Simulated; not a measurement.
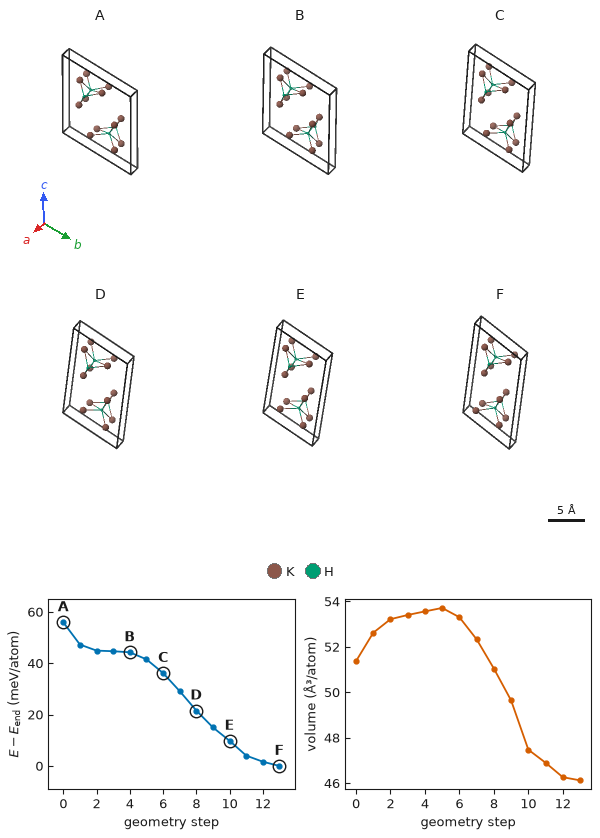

Frames of a relaxation of a crystal of K₃H (built on the Ni3Sn (D0_19)_194 type) (coarse preliminary run), marked on the history of the run. The picture is a ball-and-stick view of the cell of the calculation, seen slightly off an axis.

Theory: DFT PBE, scalar-relativistic, plane waves, PAW.

Input
```yaml
crystal:
  lattice:
    - [-0.0223154159, 0.0265460749, 3.7505074303]
    - [11.1793056362, 0.0659562232, -0.0655229088]
    - [-5.5325330533, 9.7700349359, 0.1002638415]
  atoms:
    - { symbol: K, position: [0.2823930856, 0.7882027976, 0.5473824913] }
    - { symbol: K, position: [0.7182864262, 0.2264235431, 0.7752641341] }
    - { symbol: K, position: [0.2389733896, 0.4280834275, 0.2177906842] }
    - { symbol: K, position: [0.7284001172, 0.2125957982, 0.4485957205] }
    - { symbol: K, position: [0.2689134195, 0.7881471874, 0.2237588231] }
    - { symbol: K, position: [0.774711781, 0.558097618, 0.7927362036] }
    - { symbol: H, position: [0.2415226836, 0.3397180368, 0.6690593288] }
    - { symbol: H, position: [0.7467990973, 0.6587315914, 0.3254126143] }
basis:
  ecutwfc: 420
kpoints:
  mp_grid: { grid: [6, 3, 3] }
hamiltonian:
  xc: pbe
scf:
  occupations: { method: gaussian, width: 0.1 }
output:
  forces: true
  stress: true
  eigenvalues: true
relax:
  adjacent_minimum: "off"
  f_tol: 0.015
  max_steps: 120
  cell: { stress_tol: 0.15 }
```

Command:
```bash
dft run input.yaml --threads 1 --pin off --max-ram 2560MiB --backend cpu --events-out ev --progress --plain --runs-dir out
```

Q: Describe the path.

A: The run was cut off at its time limit before the relaxation converged, so the last structure is only a point on the way. The atom that moves furthest relative to the cell is K6 (1.21 Å roughly along [−2 3 1]). Largest moves by element: K 1.21 Å, H 0.74 Å. The volume changes by −10.2 %, with a 3.751 → 3.905 Å (+4.1 %), b 11.180 → 8.232 Å (−26.4 %), c 11.228 → 13.031 Å (+16.1 %), α 119.2° → 118.1°, β 89.0° → 91.1°, γ 90.7° → 87.5°. Some distances before and after: K6–H7 2.768 → 3.077 Å, K2–H7 2.798 → 3.048 Å, K3–H8 2.917 → 3.127 Å, K2–K4 3.595 → 3.801 Å. The space group stays P1 (No. 1). Over 13 geometry steps the energy falls by 56.0 meV per atom. The largest force component goes from 0.14 to 0.037 eV/Å. The pressure goes from 0.30 to 0.05 GPa. From step 0 to 4: K2 moves most (0.26 Å), volume +4.3 %, energy −11.7 meV per atom. From step 4 to 6: K4 moves most (0.42 Å), volume −0.5 %, energy −8.1 meV per atom. From step 6 to 8: K6 moves most (0.32 Å), volume −4.2 %, energy −14.6 meV per atom. From step 8 to 10: K atoms move most (0.30 Å), volume −7.0 %, energy −11.8 meV per atom. From step 10 to 13: K3 moves most (0.48 Å), volume −2.8 %, energy −9.8 meV per atom.

```csv
step,"E − E(0), meV/atom","largest force component, eV/Å","pressure, GPa","volume, Å³/atom"
0,0.00,0.1375,0.30,51.372
1,-8.67,0.0768,0.15,52.622
2,-11.02,0.0145,0.02,53.220
3,-11.26,0.0214,-0.02,53.405
4,-11.68,0.0216,-0.06,53.563
5,-14.42,0.0287,-0.13,53.715
6,-19.76,0.0408,-0.20,53.306
7,-26.81,0.0496,-0.24,52.334
8,-34.38,0.0583,-0.24,51.047
9,-40.95,0.0694,-0.22,49.644
10,-46.15,0.0736,-0.07,47.477
11,-51.92,0.0322,-0.01,46.902
12,-54.30,0.0444,0.06,46.266
13,-55.96,0.0368,0.05,46.127
```

Limits of the set-up: without a dispersion correction the spacing of layers or molecules that only dispersion holds together is unreliable.

The PBE cell relaxation behind this (8 atoms in its input) was stopped at its time limit after 4.6 min of wall time on one thread of Intel Xeon 6975P-C (Granite Rapids), with a peak memory of 0.73 GiB. The host was shared, so the time is rough. The program was a development build.
